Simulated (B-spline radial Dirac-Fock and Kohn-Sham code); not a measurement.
Neutral Cm. Computed with a B-spline radial code: Dirac partial waves in the static Dirac–Fock field with Furness–McCarthy exchange, no polarisation or absorption.

Before looking at the plot, say what to expect. Its caption: Differential cross section for elastic electron scattering and the Sherman function against angle at 50.0 keV, computed at the marked angles.

At 50.0 keV the cross section is 1040 bohr²/sr at 0°, 9.4 × 10⁻⁴ at 90° and 7.0 × 10⁻⁴ at 180°, without a marked minimum on this grid; among the marked angles the Sherman function is largest in size at 120° (−0.50); the integral is 1.68 bohr².

The computed plot:

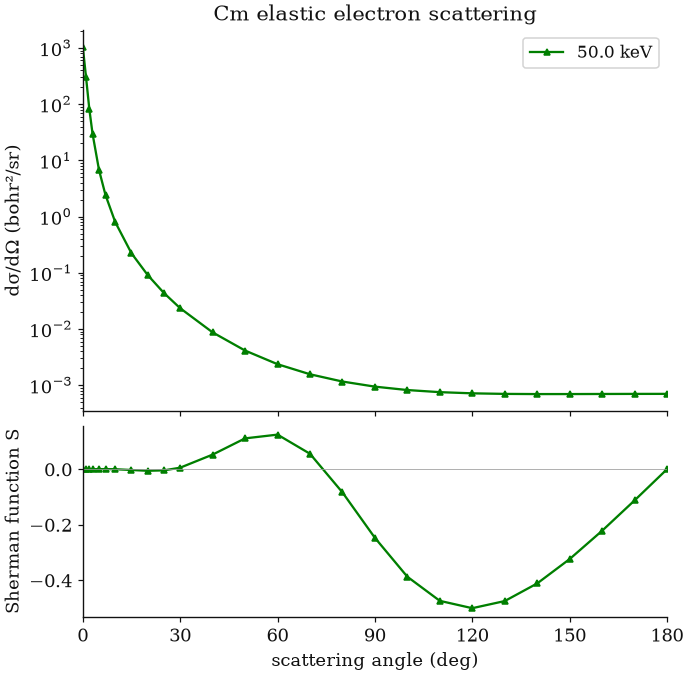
